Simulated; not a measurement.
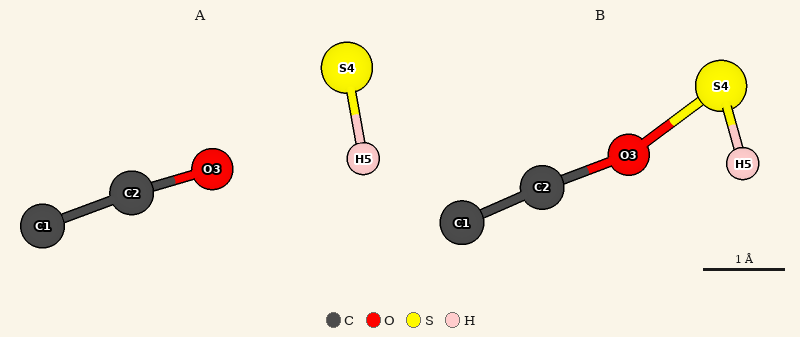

Two geometries of C2HOS (charge −1), drawn at one scale. One is the start of a relaxation, the other its converged end. The picture is a ball-and-stick view, seen from a free direction.

Theory: RKS PBE0-D4/def2-TZVPD. (force threshold 0.005 eV/Å; at most 200 steps)

Question: Which of the two is the end point?

Answer: Structure B is the relaxed one. After 12 geometry steps the energy has fallen by 22.0 kJ/mol. Largest force component: 1 eV/Å at the start, 0.0035 eV/Å at the end. The atom that moves furthest after the best rigid fit is S4 (0.42 Å). By element the largest moves are S 0.42 Å, O 0.27 Å, H 0.26 Å, C 0.26 Å. Among the contacts that change: O3–S4 2.362 → 1.694 Å, C2–S4 3.137 → 2.579 Å, C2–O3 1.239 → 1.336 Å, C1–C2 1.308 → 1.243 Å. New bonds form, among them: O3–S4 (2.36 → 1.69 Å). Bond angles that change, for instance: C1–C2–O3 171.8° → 176.8°. The run took 46 s on 2 threads of Arm Neoverse V1, on a shared host.

Limits of the set-up: the start holds two separate molecules, 2.4 Å apart at their closest, whose relative position is a soft coordinate.
